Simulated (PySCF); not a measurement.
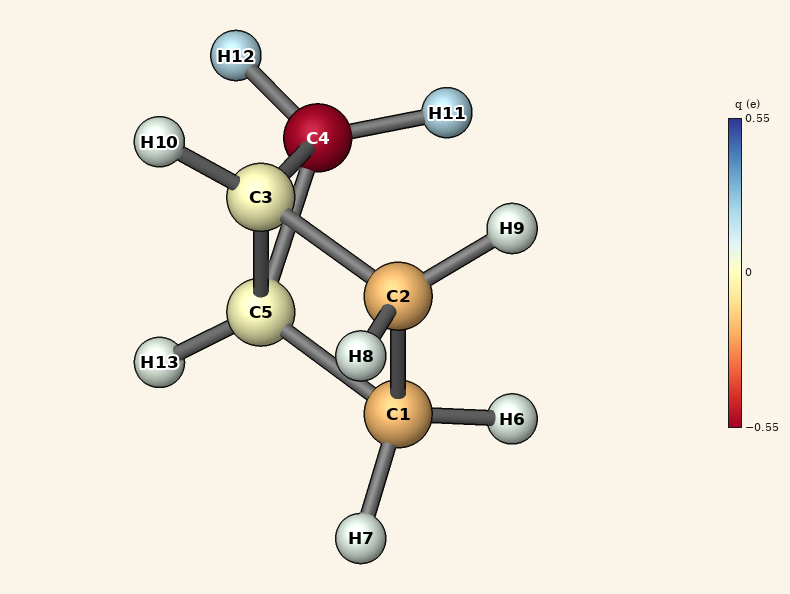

Atoms are coloured by their ESP-fitted charges. The computed structure is the end point of a GFN2-xTB optimisation. No frequency run is at hand to confirm it as a minimum. Properties computed with PBE0/pcSseg-1, gas phase (PySCF 2.14.0).

List the ESP-fitted charges.

```json
{"atom": "C1", "value (e)": "−0.18"}
{"atom": "C2", "value (e)": "−0.18"}
{"atom": "C3", "value (e)": "−0.01"}
{"atom": "C4", "value (e)": "−0.53"}
{"atom": "C5", "value (e)": "0.00"}
{"atom": "H6", "value (e)": "0.08"}
{"atom": "H7", "value (e)": "0.08"}
{"atom": "H8", "value (e)": "0.09"}
{"atom": "H9", "value (e)": "0.08"}
{"atom": "H10", "value (e)": "0.08"}
{"atom": "H11", "value (e)": "0.20"}
{"atom": "H12", "value (e)": "0.20"}
{"atom": "H13", "value (e)": "0.08"}
```

Time and hardware: the PBE0/pcSseg-1 NMR shielding run behind this (13 atoms in its input) took 9.2 s of wall time on one thread (processor not recorded).
